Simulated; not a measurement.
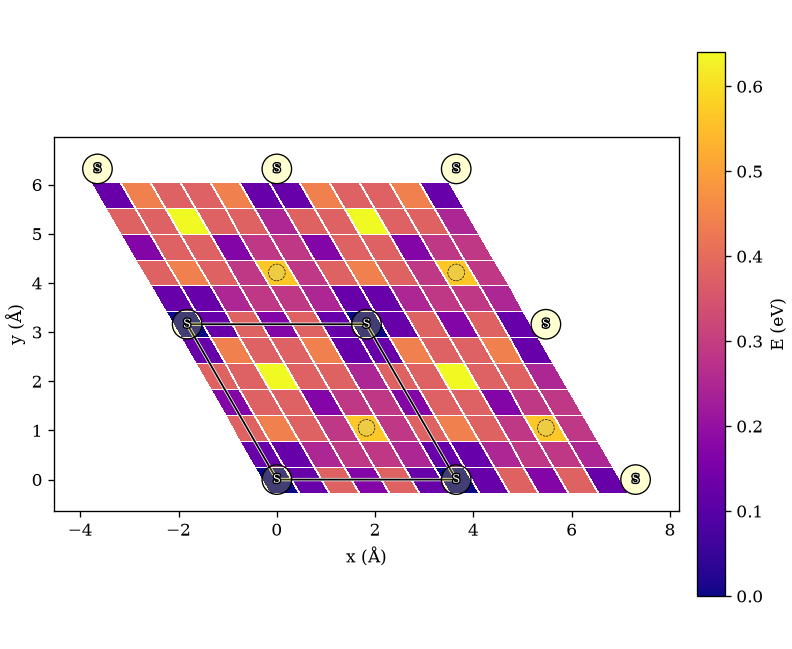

Energy landscape of H on a two-dimensional sheet of ZrS₂ of the 1T type (3 atoms of substrate and one adsorbate in a 1 × 1 cell). H is moved over the surface cell; relaxed at each place: the height of the adsorbate's atoms; substrate rigid; the origin of the map has the adsorbate above S2. Places are given modulo a cell vector. The map is drawn in real space over the plane of the surface. Grid: 6 × 6 points; 10 points were computed and 26 follow by symmetry. Energies are in eV, from the lowest grid point. At some places the adsorbate sinks to or below the level of the top layer. The magnetic moment jumps between some neighbouring points. With one adsorbate in each 1 × 1 cell, its nearest image is 3.6 Å away, so neighbouring adsorbates interact. Method: DFT PBE+D3(BJ), scalar-relativistic, plane waves, PAW. Settings: cutoff 420 eV, k-mesh 9×9×1, gaussian smearing 0.05 eV, spin-polarised.

In the figure: one coloured cell a grid point, labelled circles for the atoms of the top layer and small ones for the second layer, the outline of one cell of the 2 × 2 shown. 

Question: Describe this landscape.

Answer: The lowest grid point is at the top site over a surface S atom, (0/6, 0/6) of the cell vectors. The highest grid point, a place at or below the level of the top layer, (2/6, 4/6) of the cell vectors, lies 0.640 eV above the lowest. At the lowest point the adsorbate has 1 S at 1.38 Å as nearest neighbours, at the highest 3 Zr at 2.26 Å and 3 S at 2.20 Å. Its relaxed height above the top atom is 1.38 Å at the lowest and −0.64 Å at the highest point.

The values on the grid:

| second ↓, first → | 0/6 | 1/6 | 2/6 | 3/6 | 4/6 | 5/6 |
| --- | --- | --- | --- | --- | --- | --- |
| 5/6 | 0.123 | 0.442 | 0.376 | 0.376 | 0.442 | 0.123 |
| 4/6 | 0.378 | 0.376 | 0.640 | 0.376 | 0.378 | 0.246 |
| 3/6 | 0.168 | 0.376 | 0.376 | 0.168 | 0.286 | 0.286 |
| 2/6 | 0.378 | 0.442 | 0.378 | 0.286 | 0.566 | 0.286 |
| 1/6 | 0.123 | 0.123 | 0.246 | 0.286 | 0.286 | 0.246 |
| 0/6 | 0.000 | 0.123 | 0.378 | 0.168 | 0.378 | 0.123 |

The whole map (10 points run) took 10 min on 1 thread of Intel(R) Xeon(R) 6975P-C (Granite Rapids), on a shared host.

PAW datasets: the set soft_1.
